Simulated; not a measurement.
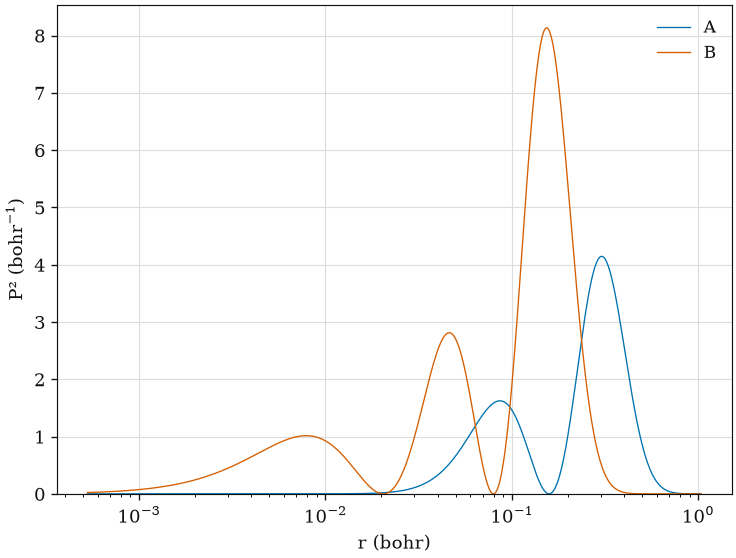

The Am⁴⁴⁺ ion in the configuration [Kr] 4d10 4f5. Method: non-relativistic Kohn-Sham, LDA (Slater exchange, Perdew-Wang correlation), spin-unpolarised, spherical densities, point nucleus; computed with the in-house radial solver.

```
Z 95
configuration [Kr] 4d10 4f5
relativity non-relativistic
functional lda,pw
spin unpolarised
nucleus point
```

The plot shows the radial probability densities P² of 3s and 4d.

Which curve belongs to which orbital?

A is 4d; B is 3s. 3s: outer maximum at 0.154 bohr, ⟨r⟩ = 0.164 bohr, 2 nodes, eigenvalue −6583 eV; 4d: outer maximum at 0.303 bohr, ⟨r⟩ = 0.317 bohr, 1 node, eigenvalue −2476 eV.

The run behind this took 0.08 s of wall time on one thread (processor not recorded).
